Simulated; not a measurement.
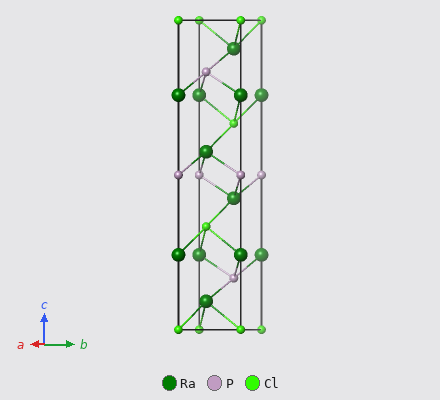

The structure, seen along [310]; the drawing may span several cells.

Given this structure, coordinates from a relaxation at fixed volume with DFT PBEsol, scalar-relativistic, plane waves, PAW; the starting structure was generated, so it need not be a known form of this composition, written in its standard cell:

```cif
data_structure
_symmetry_space_group_name_H-M 'R-3m:H'
_symmetry_Int_Tables_number 166
_cell_length_a 4.7313
_cell_length_b 4.7313
_cell_length_c 23.0719
_cell_angle_alpha 90.000
_cell_angle_beta 90.000
_cell_angle_gamma 120.000
_cell_volume 447.28
loop_
_atom_site_label
_atom_site_type_symbol
_atom_site_symmetry_multiplicity
_atom_site_Wyckoff_symbol
_atom_site_fract_x
_atom_site_fract_y
_atom_site_fract_z
_atom_site_occupancy
Ra1 Ra 6 c 0.00000 0.00000 0.24181 1
P1 P 3 b 0.33333 0.66667 0.16667 1
Cl1 Cl 3 a 0.00000 0.00000 0.00000 1
```

Q: Predict the [310] zone-axis pattern (100 kV, kinematic, B = 1 Å²).

A: The spots form an oblique net whose two shortest vectors correspond to d = 7.69 Å and 1.55 Å, 86.2° apart. They are 0 0 3 and 1 -3 1 (weak). The pattern has symmetry 2. The lattice centring (R) removes all reflections that break −h + k + l = 3n.

Strongest reflections with d > 0.80 Å, one of each family (|F|² from tabulated Gaussian fits of the electron scattering factors, times a small damping for the curvature of the Ewald sphere):

```csv
hkl,d (Å),I (strongest = 100)
0 0 12,1.923,100
0 0 6,3.845,99
1 -3 4,1.496,70
1 -3 -8,1.364,49
0 0 9,2.564,28
1 -3 -2,1.535,22
```

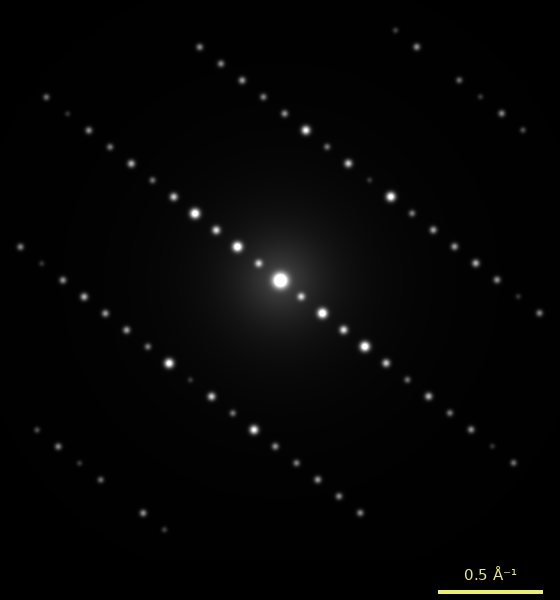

Calculated pattern, seen from the source side with [310] pointing towards the source.

Cost: the PBEsol fixed-volume relaxation behind this (4 atoms in its input) took 37 s on 4 threads (processor not recorded). The program was a development build.
